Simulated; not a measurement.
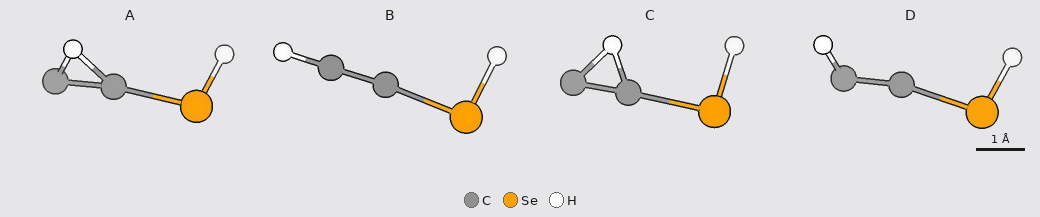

4 geometries from one relaxation of C2H2Se, in shuffled order. A ball-and-stick model, seen face on.

The run was meant to prepare an end point of a later path (hydrogen shift) calculation, from a guessed geometry; whether the relaxed structure still is that end point isn't judged here.

Computed with RKS PBE0-D4/def2-mTZVP. (no spin polarisation; force threshold 0.02 eV/Å; at most 50 steps)

Order the frames from highest to lowest energy.

C, A, D, B. They are steps 0, 7, 11, 19, at +2.602 eV, +1.863 eV, +0.854 eV relative to the last. The energy falls by 2.602 eV in 18 accepted moves (19 points after the start). Largest force component: 7.9 eV/Å at the start, 0.0063 eV/Å at the end. The line search rejected the trial step at point 16 of the run, counted from 0. The atom that moves furthest after the best rigid fit is an H atom (1.48 Å). By element the largest moves are H 1.48 Å, C 0.55 Å, Se 0.31 Å. Some distances before and after: C–H 1.090 → 2.269 Å, C–H 1.225 → 1.065 Å, C–Se 1.870 → 1.828 Å, H–Se 1.521 → 1.479 Å. Bonds break, among them: C–H (1.09 → 2.27 Å). Bond angles that change, for instance: C–C–H 53.7° → 178.9°, C–Se–H 92.1° → 94.7°, C–C–Se 177.5° → 175.2°.

Cost: the PBE0-D4/def2-mTZVP relaxation behind this (5 atoms in its input) took 1.9 min (wall time) on one thread of Intel Xeon at 2.5 GHz (Skylake/Cascade Lake), with a peak memory of 0.16 GiB. Launch command: `dft run input.yaml --threads 1 --pin off --max-ram 2048MiB --backend cpu --events-out ev --progress --plain --runs-dir out`. The host was shared with other jobs. The program was a development build.
